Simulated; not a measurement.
# Counting the atoms in a cell of Tl₂Se

Tl₂Se, cubic, space group Fm3̄m (No. 225); a = 7.574 Å. This is the relaxed structure, by PBE.

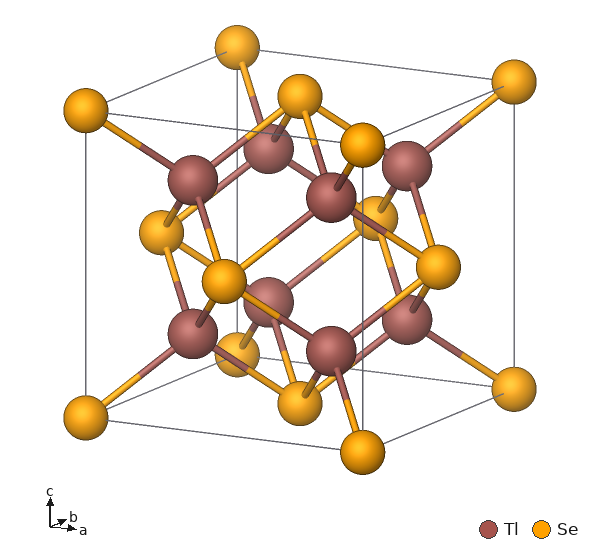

An atom on a face belongs half to this cell, one on an edge a quarter and one at a corner an eighth, since the neighbouring cells share it. That gives:

| element | place | drawn | share of each | atoms |
| --- | --- | --- | --- | --- |
| Tl | inside | 8 | 1 | 8 |
| Se | at a corner | 8 | 1/8 | 1 |
| Se | on a face | 6 | 1/2 | 3 |

So the cell holds 8 Tl and 4 Se, which is four formula units of Tl₂Se.

Its volume is 434.52 Å³ and the atoms in it weigh 1950.92 u, so the density is 1950.92 × 1.6605 / 434.52 = 7.46 g/cm³.

This arrangement was built for the calculation; it isn't taken from a measured crystal.

Run time: 5.7 s on 4 threads of Arm Neoverse V2, shared host (cell relaxation, PBE, Tl2Se, 3 atoms, k-mesh 8×8×8, cutoff 420 eV).
